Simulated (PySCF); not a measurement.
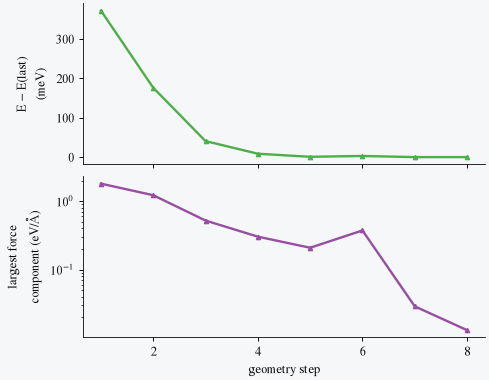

History of a geometry optimisation. The start has point group Cs, which is kept. A held symmetry can leave a saddle point.

- system: TaO2I molecule
- method: PySCF, RKS-based PBE, Ta def2-SVP with ECP60, O def2-SVP, I def2-SVP with ECP28; non-relativistic Hamiltonian with scalar-relativistic core potentials; density fitting

How did the optimisation end?

The optimisation met its thresholds at geometry 8, counting the start as the first. The energy fell by about 370 meV from the first step to the last. The largest force component goes from about 1.8 eV/Å at the start to 0.013 eV/Å at the end.

The PySCF run behind this (4 atoms in its input) took 25 s of wall time on 4 threads (processor not recorded).
